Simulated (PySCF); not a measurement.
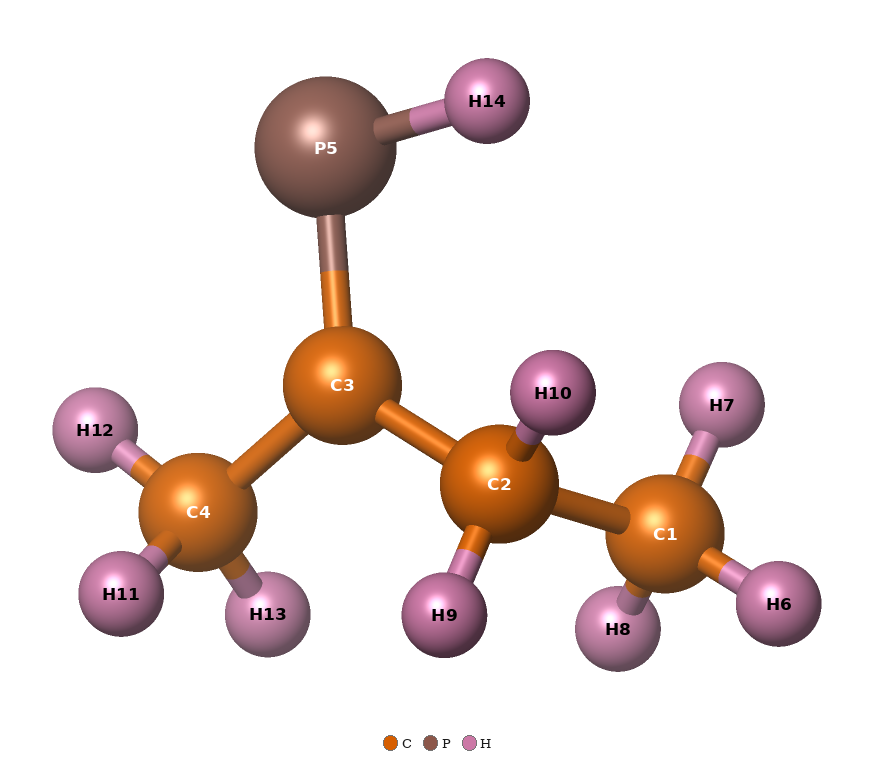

The geometry was computed by an optimisation with GFN2-xTB. No frequency run is at hand to confirm it as a minimum. Method: B3LYP/pcJ-1 indirect spin-spin coupling, non-relativistic, gas phase (PySCF 2.14.0). Isotopes: 13C, 1H, 31P.

Give the spin–spin coupling constants of these pairs, with the number of bonds between them: C3/P5, P5/H14, C2/P5, P5/H12, P5/H11, P5/H10, P5/H9.

```tsv
pair	bonds apart	J (Hz)
C3, P5	1	−41.2
P5, H14	1	121.6
C2, P5	2	−19.3
P5, H12	3	14.5
P5, H11	3	24.3
P5, H10	3	5.2
P5, H9	3	6.6
```

The geometry is semi-empirical. Around P such bond lengths and angles can be off by a tenth of an ångström or more and by several degrees, and values that hang on the shape move with them.

The B3LYP/pcJ-1 indirect spin-spin coupling run behind this (14 atoms in its input) took 81 s (wall time) on one thread (processor not recorded).
